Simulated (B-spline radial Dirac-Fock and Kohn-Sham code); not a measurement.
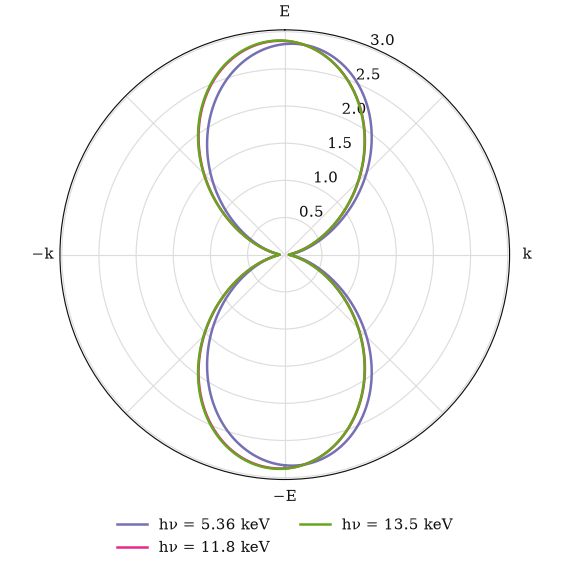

**Figure.** Angular distribution of photoelectrons from N1 (4s) in the plane of the polarisation E (up) and the photon direction k (right), relative to an isotropic one. Species: neutral actinium. Level of theory: a Dirac–Hartree–Slater potential; 1 + βP₂(cos θ) + (δ + γ cos²θ) sin θ cos φ with E1 and E1–E2 terms; calculated with a B-spline radial code. Open shells are averaged over j.

At 5.36 keV, β = 1.834, γ = 0.283 and δ = −0.004. At 11.8 keV, β = 1.876, γ = −0.173 and δ = −0.006. At 13.5 keV, β = 1.880, γ = −0.196 and δ = −0.007. At 13.5 keV the emission 45° forward of E is 0.90 times that 45° backward, and the lobe peaks 2.0° from E away from k.
